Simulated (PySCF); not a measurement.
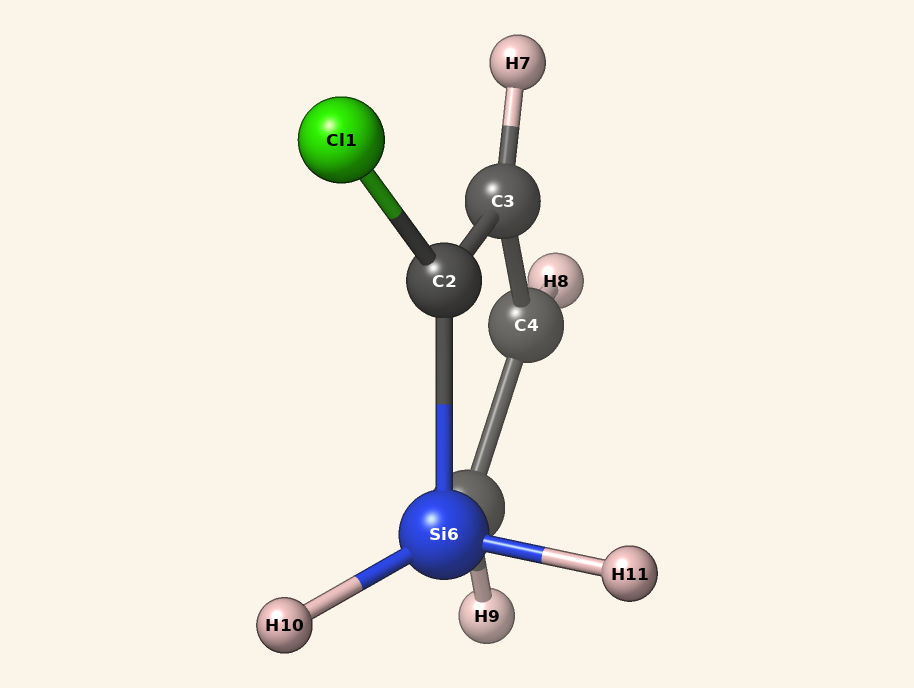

C5 lies behind Si6. The molecule seen nearly along the Si6–C5 bond, Si6 in front. Atoms fade into the background with distance from the viewer. Geometry: a frame of a GFN2-xTB molecular-dynamics simulation, not a minimum.

What is the torsion angle C2–Si6–C5–C4? The sign is positive where the front bond must turn clockwise to cover the back bond.

Answer. 17°, synperiplanar.

Time and hardware: the PBE0/pcSseg-1 NMR shielding run behind this (11 atoms in its input) needed 19 s on one thread of Arm Neoverse N1, with a peak memory of 0.71 GiB. The host was shared, so the time is rough.
